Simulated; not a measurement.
# Single-point calculation, with input and output: Co

The run: single-point calculation of Co (P6₃/mmc, 2 atoms in the cell). Method and program: DFT PBE, scalar-relativistic, plane waves, PAW, spin-polarised.

It belongs to a series of runs on one base structure; here: states of the whole zone by energy, transport at constant relaxation time. Figures and captions count atoms from 1; the log counts them from 0 in places.

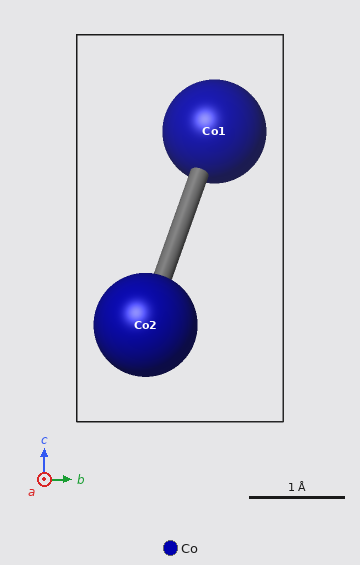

Fig. 1: The structure as given in the input (ball-and-stick view of the cell of the calculation, along the a axis; atoms are numbered from 1 in the order of the input). An atom can appear more than once, as a periodic image. Near neighbours in the periodic cell (some may lie outside the picture): Co has 12 Co at 2.50 to 2.51 Å.

### Results in brief

```json
{"quantity": "outcome", "value": "converged"}
{"quantity": "space group (tolerance 0.01 Å)", "value": "P6₃/mmc (194)"}
{"quantity": "electrons treated", "value": "34"}
{"quantity": "free energy", "value": "−10252.2959 eV"}
{"quantity": "Fermi energy", "value": "18.195 eV"}
{"quantity": "gap on the k-point mesh", "value": "none (metallic)"}
{"quantity": "net moment of the cell", "value": "3.18 μB"}
{"quantity": "integrated absolute moment", "value": "3.54 μB"}
{"quantity": "pressure", "value": "−5.25 GPa"}
{"quantity": "largest force (length of the vector)", "value": "under 0.001 eV/Å"}
{"quantity": "hardware", "value": "4 threads of Arm Neoverse V1, 24 GiB of memory available, shared host"}
{"quantity": "wall time", "value": "8.4 min (CPU time 32 min)"}
{"quantity": "peak memory", "value": "1.4 GiB"}
```

### Remarks

Warnings of the run: the state was not tested for a lower one. The cell is under a tension of 5.2 GPa at this level, so it is not at its equilibrium volume.

### Input file
```yaml
crystal:
  lattice:
    - [2.5100012721, 0.0, 0.0]
    - [-1.255000636, 2.1737248651, 0.0]
    - [0.0, 0.0, 4.0712220633]
  atoms:
    - { symbol: Co, position: [0.3333333333, 0.6666666667, 0.75], spin: 1.84 }
    - { symbol: Co, position: [0.6666666667, 0.3333333333, 0.25], spin: 1.84 }
basis:
  ecutwfc: 420
  ecutrho_ratio: 4
kpoints:
  mp_grid: { grid: [16, 16, 8] }
hamiltonian:
  xc: pbe
scf:
  occupations: { method: gaussian, width: 0.05 }
  lower_state_search: "off"
output:
  forces: true
  stress: true
  eigenvalues: true
  populations: true
  states_by_energy: { minimum_broadening: 0.05 }
magnetization:
  spin_polarized: true
checkpoint:
  read: start.run
  write: ck
  compress: false
  write_wavefunctions: false
  write_every: 100000
```

Command:
```bash
dft run input.yaml --threads 4 --pin off --max-ram 9216MiB --backend cpu --events-out ev --progress --plain --runs-dir out
```

### Output
```
Engine: dft, aarch64-unknown-linux-gnu
Pseudopotentials: kind: paw
Pseudopotential: Co, paw, valence charge 17, recommended cutoff 420 eV (normal), Co.paw
Functional definition: PBE
  parameter kappa = 0.804
  parameter beta = 0.06672455060314922
  exchange = pbe_x(kappa = kappa, mu = beta*pi^2/3)
  correlation = pbe_c(beta = beta)
Crystal: 2 atoms, lattice volume = 22.213 Å³
Basis set: ecut = 420 eV, 415 PW (Γ), exchange–correlation on 36×36×60 points (8 copies of the dense FFT grid, shifted against one another)
Bands: 23, of which v1, the nominal top of the filled ones, is band 17 counted from 1 (16 counted from 0)
Symmetry: 24 space group operations
Space group: P63/mmc (ITA 194), of the structure as read, at distance tolerance 2.8e-5 Å
Magnetic group: BNS 194.263 (UNI 1493), of the structure as read, at distance tolerance 2.8e-5 Å
k-points: 150 of 2048
Non-local potential: Co, projectors of the file, l = 0: 3, l = 1: 2, l = 2: 3, l = 3: 1
PAW form: soft (Blöchl's): semilocal exchange-correlation on the pseudo side does not see the compensation charge
PAW one-centre angular grid: Co, 590 points (default); XC on 64 Gauss nodes
Initial density: read from a saved state, or passed on in memory by an earlier SCF of this step, an earlier step, the calling program or the single point that the run made first
Starting moments: Σ|m| = 3.68 μB on 2 of 2 sites; this step starts from the density that it was given
Initial wavefunctions: pseudopotential atomic-orbital guess
Functional: x = pbe(κ = 0.804, μ = 0.2195149727645171), c = pbe(β = 0.06672455060314922)
iter 1 solved again at ethr=3.48e-9 eV; its pass at ethr=3.10e-3 eV (dr2=1.18e-6 eV) is discarded
SCF iter   1: F=—  HF=-10252.295868 eV  |F-HF|=—  |Δ(HF+E_count)|=         —  Δρ=5.80e-7 (↑5.80e-7 ↓1.22e-7)  dr2=5.81e-11  dr2_m=1.24e-11  M=3.178 μB ∫|m|=3.536 μB  β_m=0.30  ethr=3.48e-9  ⟨swp⟩=4.0  Hψ=49979  notcnv=0
preconditioner: auto → none  [metal: Δε(μ)=0.004 eV  Ē_g=9.316 eV  σ=0.050 eV  W_gap=0.04  n_scr=8 (ndim 8)  ℏωp=33.4 eV  f_vac=0.000  D(μ)=1.43/eV (n_scr^D=22)]
SCF iter   2: F=-10252.295868 eV  HF=-10252.295868 eV  |F-HF|=7.82e-11  |Δ(HF+E_count)|=  1.62e-10  Δρ=5.45e-7 (↑2.69e-7 ↓5.45e-7)  dr2=8.49e-11  dr2_m=4.21e-12  M=3.178 μB ∫|m|=3.536 μB  ethr=1.00e-12  ⟨swp⟩=5.0  Hψ=22129  notcnv=0
SCF 1 converged in 2 iterations: F = -10252.295868 eV  dr2 = 8.49e-11
  greatest PAW one-centre occupation: 1.001 electrons in one spin orbital (limit 2), on the Co atom at site 1 (counted from 0), in its partial waves of l = 1
NSCF: frozen V_eff on 8 k-points
SCF converged after 2 iterations
Magnetization: 3.1781 μB (18.5890 up, 15.4110 down)
Absolute magnetization: 3.5374 μB (∫|ρ↑−ρ↓|, with the PAW one-centre terms)
Spin contamination: 0.0607 ħ² per cell (⟨S²⟩ above its minimum at these occupations)
Per-site moments (μB) at R_I (Å): [(1.6707387179358812, 1.030734058998034), (1.6707387179358812, 1.030734058998034)]
Free energy (F): -10252.295868 eV
Harris-Foulkes:  -10252.295868 eV  (|F-HF|=7.82e-11)
Internal energy: -10252.294080 eV  (E = F + TS)
E sigma→0 (E₀):  -10252.294974 eV
Entropy (-TS):   -0.001788 eV (-0.894 meV/atom)
Fermi energy:    18.195139 eV
--- Per-component energies (eV) ---
  E_band       = -504.266422
  E_kinetic    = 905.897104
  E_local      = -5731.788835  (includes V_loc(G=0)·N_el)
  E_nonlocal   = 908.395404
  E_hartree    = 2399.841267
  E_xc         = -317.488942
  E_vxc        = -409.661023  (∫ρ·V_xc dr)
  E_paw        = -3030.193151  (= ΣΔE_a)
  E_vpaw       = -976.792687  (= ΣTr[D̂ρ^β])
  E_aug_tail   = 0.000164  (compensation charges beyond the density's cutoff)
  E_ewald      = -5386.957091
  E_smearing   = -0.001788  (= −TS)
  E_closure    = 0.000000  (closes the sum)
  Σ components = -10252.295868   (vs F -10252.295868, Δ=0.00e0)
--- Forces (eV/Å), atoms counted from 1 ---
  atom   1  Co     0.00000000     0.00000000     0.00000000
  atom   2  Co    -0.00000000     0.00000000    -0.00000000
  max |Σ_I F_I| component: 2.31e-17 eV/Å
--- Stress (GPa, compression-positive) ---
       -4.929277       0.000000      -0.000000
        0.000000      -4.929277      -0.000000
       -0.000000      -0.000000      -5.889563
  P = ⅓ Tr σ = -5.2494 GPa (-52.494 kbar)
--- Band table (eV; the first three rows and the last of 300) ---
  k-point 0 ↑: bands = ["-77.8597", "-77.8088", "-41.2465", "-40.9852", "-40.9852", "-40.9455", "-40.9416", "-40.9416", "9.2991", "13.1108", "15.5882", "15.6251", "15.6251", "15.9256", "15.9256", "16.2708", "16.2708", "17.3339", "17.3339", "17.9898", "24.2405", "39.7985", "42.0060"]
  k-point 1 ↑: bands = ["-77.8578", "-77.8108", "-41.2352", "-40.9835", "-40.9835", "-40.9571", "-40.9432", "-40.9432", "9.4536", "13.0731", "15.5490", "15.5854", "15.5854", "15.8847", "15.8847", "16.3642", "16.3642", "17.3254", "17.3254", "17.3898", "25.1518", "39.7439", "41.6910"]
  k-point 2 ↑: bands = ["-77.8524", "-77.8163", "-41.2030", "-40.9901", "-40.9788", "-40.9788", "-40.9480", "-40.9480", "9.9066", "12.8847", "15.4461", "15.5269", "15.5269", "15.7816", "15.7816", "16.2984", "16.5750", "16.5750", "17.2863", "17.2863", "27.2427", "38.6347", "40.0958"]
  k-point 149 ↓: bands = ["-75.7510", "-75.7510", "-39.1969", "-39.1969", "-39.1251", "-39.1251", "-38.9930", "-38.9930", "15.4534", "15.4534", "15.8921", "15.8921", "16.4557", "16.4557", "18.0106", "18.0106", "19.2612", "19.2612", "23.9207", "23.9207", "26.3342", "26.3342", "28.2293"]
--- Löwdin populations: 2 sites ---
  site symbol       q [e]    m [muB]
     0     Co     16.7798     1.6577
     1     Co     16.7798     1.6577
  spilling = 0.012955 (of n_electrons = 34.000000)
```

### File populations.tsv
```
# site	symbol	l	j	q_up	q_dn
# orbitals = lowdin
# n_electrons = 34.000000
# spilling = 0.012955
0	Co	0_3S	-	0.993988	0.994310
0	Co	0_4S	-	0.455154	0.499416
0	Co	1_3P	-	2.998798	2.998798
0	Co	2_3D	-	4.770770	3.068530
1	Co	0_3S	-	0.993988	0.994310
1	Co	0_4S	-	0.455154	0.499416
1	Co	1_3P	-	2.998798	2.998798
1	Co	2_3D	-	4.770770	3.068530
```

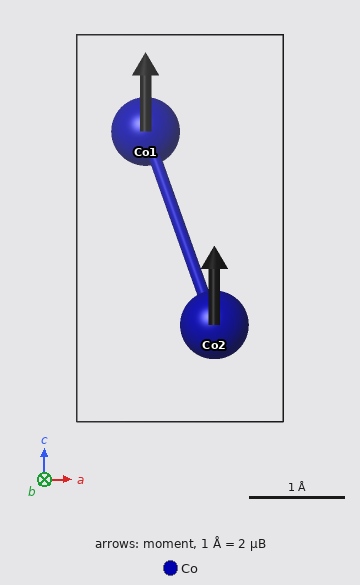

Fig. 2: Magnetic moments of the sites as black arrows (ball-and-stick view of the cell of the calculation, along the b axis; atoms are numbered from 1 in the order of the input); small moments hardly show. The run is collinear, so the axis drawn is arbitrary. Site moments: Co1, Co2 (1.67 μB). They are counted near the atoms and needn't add up to the moment of the cell.
